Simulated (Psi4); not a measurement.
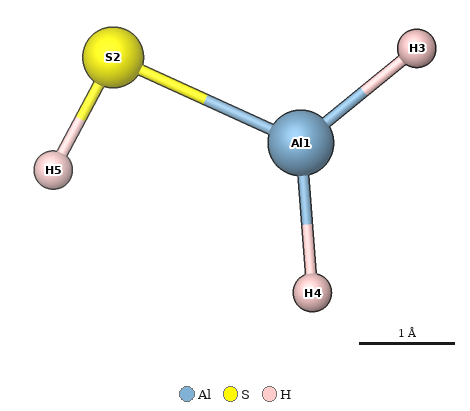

*The structure as given in the input (ball-and-stick view, seen on its broad side; atoms are numbered from 1 in the order of the input). Sticks mark near contacts.*

# AlH3S: energy and gradient calculation

System: AlH3S, SMILES [AlH2][SH].
Method: r2SCAN/cc-pVDZ, RKS (Psi4 1.11).

The geometry comes from this level: PBE0-D4/def2-TZVP.

What the program printed:
```
Psi4 1.11 release

gradient() will perform analytic gradient computation.

   => Loading Basis Set <=

    Name: CC-PVDZ
    Role: ORBITAL
    Keyword: BASIS

         ---------------------------------------------------------
                                   SCF
                              RKS Reference
                        1 Threads,   1525 MiB Core
         ---------------------------------------------------------

  ==> Geometry <==

    Molecular point group: c1
    Full point group: C1

    Geometry (in Angstrom), charge = 0, multiplicity = 1:

       Center              X                  Y                   Z               Mass
    ------------   -----------------  -----------------  -----------------  -----------------
         AL          -0.922820071834     0.135317631718    -0.652749012943    26.981538530000
         S            0.822379928166    -0.143582368282     0.625550987057    31.972071174400
         H           -2.288420071834    -0.450582368282    -0.119949012943     1.007825032230
         H           -0.747820071834     0.895517631718    -2.027449012943     1.007825032230
         H            1.652979928166     0.487317631718    -0.222049012943     1.007825032230

  Running in c1 symmetry.

  Rotational constants: A =      2.96015  B =      0.21579  C =      0.20113 [cm^-1]
  Rotational constants: A =  88743.06289  B =   6469.22985  C =   6029.67595 [MHz]
  Nuclear repulsion =   73.814899731463512

  Charge       = 0
  Multiplicity = 1
  Electrons    = 32
  Nalpha       = 16
  Nbeta        = 16

  ==> Algorithm <==

  SCF Algorithm Type is DF.
  DIIS enabled.
  MOM disabled.
  Fractional occupation disabled.
  Guess Type is SADNO.
  Energy threshold   = 1.00e-08
  Density threshold  = 1.00e-08
  Integral threshold = 1.00e-12

  ==> Primary Basis <==

  Basis Set: CC-PVDZ
    Blend: CC-PVDZ
    Number of shells: 25
    Number of basis functions: 51
    Number of Cartesian functions: 53
    Spherical Harmonics?: true
    Max angular momentum: 2

  ==> DFT Potential <==

   => LibXC <=

    Version 7.1.2

   => Composite Functional: R2SCAN <=

    r2SCAN Meta-GGA XC Functional  (0.1021/acs.jpclett.0c02405)

    Deriv               =              1
    GGA                 =           TRUE
    Meta                =           TRUE

    Exchange Hybrid     =          FALSE
    MP2 Hybrid          =          FALSE

   => Exchange Functionals <=

    1.0000   XC_MGGA_X_R2SCAN

   => Correlation Functionals <=

    1.0000   XC_MGGA_C_R2SCAN

   => LibXC Density Thresholds  <==

    XC_MGGA_C_R2SCAN:  1.00E-15
    XC_MGGA_X_R2SCAN:  1.00E-11

   => Molecular Quadrature <=

    Radial Scheme          =       TREUTLER
    Pruning Scheme         =           NONE
    Nuclear Scheme         =       TREUTLER

    Blocking Scheme        =         OCTREE
    BS radius alpha        =              1
    Pruning alpha          =              1
    Radial Points          =             75
    Spherical Points       =            302
    Total Points           =         108913
    Total Blocks           =            871
    Max Points             =            256
    Max Functions          =             51
    Weights Tolerance      =       1.00E-15

   => Loading Basis Set <=

    Name: (CC-PVDZ AUX)
    Role: JKFIT
    Keyword: DF_BASIS_SCF

  ==> Integral Setup <==

  DFHelper Memory: AOs need 0.007 GiB; user supplied 0.737 GiB.
  SCF_SUBTYPE=INCORE selected. In-core MEM_DF algorithm will be used.
  Using in-core AOs.

  ==> MemDFJK: Density-Fitted J/K Matrices <==

    J tasked:                   Yes
    K tasked:                    No
    wK tasked:                   No
    Memory [MiB]:               754
    Algorithm:                 Core
    Schwarz Cutoff:           1E-12
    Mask sparsity (%):       0.0000
    Fitting Condition:        1E-10

   => Auxiliary Basis Set <=

  Basis Set: (CC-PVDZ AUX)
    Blend: CC-PVDZ-JKFIT
    Number of shells: 99
    Number of basis functions: 293
    Number of Cartesian functions: 335
    Spherical Harmonics?: true
    Max angular momentum: 3

  Cached 100.0% of DFT collocation blocks in 0.380 [GiB].

  Minimum eigenvalue in the overlap matrix is 2.0908473030E-02.
  Reciprocal condition number of the overlap matrix is 5.5642393207E-03.
    Using symmetric orthogonalization.

  ==> Pre-Iterations <==

   -------------------------------------------------------
    Irrep   Nso     Nmo     Nalpha   Nbeta   Ndocc  Nsocc
   -------------------------------------------------------
     A         51      51      16      16      16       0
   -------------------------------------------------------
    Total      51      51      16      16      16       0
   -------------------------------------------------------

  ==> Iterations <==

                           Total Energy        Delta E     RMS |[F,P]|

   @DF-RKS iter   1:  -641.93648241751259   -6.41936e+02   1.86106e-02 DIIS/ADIIS
   @DF-RKS iter   2:  -642.23979902169810   -3.03317e-01   8.46052e-03 DIIS/ADIIS
   @DF-RKS iter   3:  -642.35121230700690   -1.11413e-01   4.34785e-03 DIIS/ADIIS
   @DF-RKS iter   4:  -642.38521579339022   -3.40035e-02   1.33685e-03 DIIS/ADIIS
   @DF-RKS iter   5:  -642.38831051311388   -3.09472e-03   3.06817e-04 DIIS/ADIIS
   @DF-RKS iter   6:  -642.38850859511433   -1.98082e-04   4.74556e-05 DIIS
   @DF-RKS iter   7:  -642.38851379618006   -5.20107e-06   1.55436e-05 DIIS
   @DF-RKS iter   8:  -642.38851428006694   -4.83887e-07   1.81061e-06 DIIS
   @DF-RKS iter   9:  -642.38851428843839   -8.37144e-09   2.82755e-07 DIIS
   @DF-RKS iter  10:  -642.38851428865610   -2.17710e-10   6.63814e-08 DIIS
   @DF-RKS iter  11:  -642.38851428866974   -1.36424e-11   6.16522e-09 DIIS
  Energy and wave function converged.

  ==> Post-Iterations <==

   Electrons on quadrature grid:
      Ntotal   =   32.0000123817 ; deviation = 1.238e-05

    Orbital Energies [Eh]
    ---------------------

    Doubly Occupied:

       1A    -88.550314     2A    -55.792695     3A     -7.852630
       4A     -5.798726     5A     -5.794189     6A     -5.791773
       7A     -4.088337     8A     -2.631018     9A     -2.624786
      10A     -2.621955    11A     -0.690191    12A     -0.406378
      13A     -0.368258    14A     -0.289931    15A     -0.280970
      16A     -0.253764

    Virtual:

      17A     -0.066047    18A      0.004648    19A      0.010476
      20A      0.052002    21A      0.092111    22A      0.168550
      23A      0.192141    24A      0.214933    25A      0.220388
      26A      0.220555    27A      0.262905    28A      0.298568
      29A      0.340478    30A      0.401959    31A      0.463076
      32A      0.526919    33A      0.540545    34A      0.566583
      35A      0.613178    36A      0.645331    37A      0.660625
      38A      0.728807    39A      0.737896    40A      0.806823
      41A      0.988792    42A      1.079397    43A      1.380430
      44A      1.447664    45A      1.456990    46A      1.471907
      47A      1.475863    48A      1.561117    49A      1.815295
      50A      1.918414    51A      2.102034

    Final Occupation by Irrep:
              A
    DOCC [    16 ]
    NA   [    16 ]
    NB   [    16 ]

  @DF-RKS Final Energy:  -642.38851428866974

   => Energetics <=

    Nuclear Repulsion Energy =             73.8148997314635125
    One-Electron Energy =               -1035.8513381263862811
    Two-Electron Energy =                 365.0480078512811133
    DFT Exchange-Correlation Energy =     -45.4000837450280983
    Empirical Dispersion Energy =           0.0000000000000000
    VV10 Nonlocal Energy =                  0.0000000000000000
    Total Energy =                       -642.3885142886697395

Computation Completed

Properties will be evaluated at   0.000000,   0.000000,   0.000000 [a0]

Properties computed using the SCF density matrix

 Multipole Moments:

 ------------------------------------------------------------------------------------
     Multipole            Electronic (a.u.)      Nuclear  (a.u.)        Total (a.u.)
 ------------------------------------------------------------------------------------

 L = 1.  Multiply by 2.5417464519 to convert [e a0] to [Debye]
 Dipole X            :          0.4559085           -0.4192212            0.0366873
 Dipole Y            :         -0.5440726            0.7446734            0.2006008
 Dipole Z            :          1.2327655           -1.5994045           -0.3666390
 Magnitude           :                                                    0.4195364

 ------------------------------------------------------------------------------------

	total time  =          8 seconds =       0.13 minutes

         ------------------------------------------------------------
                                   SCF GRAD
         ------------------------------------------------------------

  ==> Geometry <==

    Molecular point group: c1
    Full point group: C1

    Geometry (in Angstrom), charge = 0, multiplicity = 1:

       Center              X                  Y                   Z               Mass
    ------------   -----------------  -----------------  -----------------  -----------------
         AL          -0.922820071834     0.135317631718    -0.652749012943    26.981538530000
         S            0.822379928166    -0.143582368282     0.625550987057    31.972071174400
         H           -2.288420071834    -0.450582368282    -0.119949012943     1.007825032230
         H           -0.747820071834     0.895517631718    -2.027449012943     1.007825032230
         H            1.652979928166     0.487317631718    -0.222049012943     1.007825032230

  Nuclear repulsion =   73.814899731463512

  ==> Basis Set <==

  Basis Set: CC-PVDZ
    Blend: CC-PVDZ
    Number of shells: 25
    Number of basis functions: 51
    Number of Cartesian functions: 53
    Spherical Harmonics?: true
    Max angular momentum: 2

  ==> DFJKGrad: Density-Fitted SCF Gradients <==

    Gradient:                    1
    J tasked:                  Yes
    K tasked:                   No
    wK tasked:                  No
    Integrals threads:           1
    Memory [MiB]:             1144
    Schwarz Cutoff:          1E-12
    Fitting Condition:       1E-10

   => Auxiliary Basis Set <=

  Basis Set: (CC-PVDZ AUX)
    Blend: CC-PVDZ-JKFIT
    Number of shells: 99
    Number of basis functions: 293
    Number of Cartesian functions: 335
    Spherical Harmonics?: true
    Max angular momentum: 3

  ==> DFT Potential <==

   => LibXC <=

    Version 7.1.2

   => Composite Functional: R2SCAN <=

    r2SCAN Meta-GGA XC Functional  (0.1021/acs.jpclett.0c02405)

    Deriv               =              1
    GGA                 =           TRUE
    Meta                =           TRUE

    Exchange Hybrid     =          FALSE
    MP2 Hybrid          =          FALSE

   => Exchange Functionals <=

    1.0000   XC_MGGA_X_R2SCAN

   => Correlation Functionals <=

    1.0000   XC_MGGA_C_R2SCAN

   => LibXC Density Thresholds  <==

    XC_MGGA_C_R2SCAN:  1.00E-15
    XC_MGGA_X_R2SCAN:  1.00E-11

   => Molecular Quadrature <=

    Radial Scheme          =       TREUTLER
    Pruning Scheme         =           NONE
    Nuclear Scheme         =       TREUTLER

    Blocking Scheme        =         OCTREE
    BS radius alpha        =              1
    Pruning alpha          =              1
    Radial Points          =             75
    Spherical Points       =            302
    Total Points           =         108913
    Total Blocks           =            871
    Max Points             =            256
    Max Functions          =             51
    Weights Tolerance      =       1.00E-15

  -Total Gradient:
     Atom            X                  Y                   Z
    ------   -----------------  -----------------  -----------------
       1        0.004401301648    -0.000540415093     0.002920626841
       2       -0.001224261421     0.003470580463    -0.007142642001
       3        0.001510270845     0.000787811854    -0.000858890925
       4       -0.000432145132    -0.000986037664     0.001692433383
       5       -0.004575000350    -0.003160577954     0.004068868704

	total time  =          2 seconds =       0.03 minutes

    Psi4 run time: 0:00:09.44
```

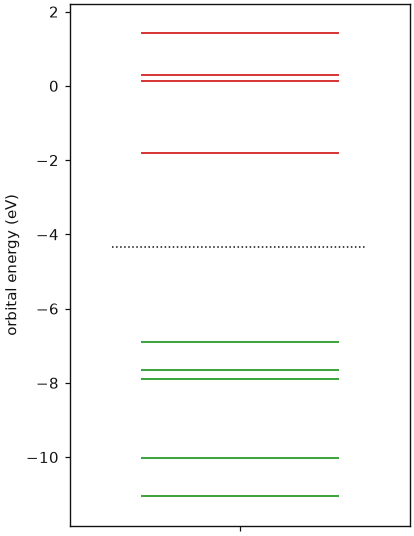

*Orbital energies near the frontier; the dotted line parts filled from empty levels, and levels within 0.02 eV of each other stand side by side.*

Highest filled −6.91 eV, lowest empty −1.80 eV, 5.11 eV apart.

This output came from the following input.

The input (calc.inp):
```
memory 1600 MB

molecule {
  0 1
  Al    -0.616100    -0.064200    -0.181700
  S      1.129100    -0.343100     1.096600
  H     -1.981700    -0.650100     0.351100
  H     -0.441100     0.696000    -1.556400
  H      1.959700     0.287800     0.249000
  symmetry c1
}

set basis cc-pVDZ
set reference rks
set scf_type df
set guess sadno

gradient('r2scan')
```

Launch command:
```bash
psi4 -n 1 calc.inp calc.out
```

Results in brief:

| quantity | value |
| --- | --- |
| outcome | converged |
| total energy | −642.388514 hartree |
| basis functions | 51 |
| largest force | 0.413 eV/Å |
| HOMO | −6.91 eV |
| LUMO | −1.80 eV |
| dipole moment | 1.07 D |
| hardware | 1 thread of Intel Xeon @ 2.50GHz (Skylake/Cascade Lake), 12 GiB of memory available, shared host |
| wall time | 11 s |
| peak memory | 0.63 GiB |
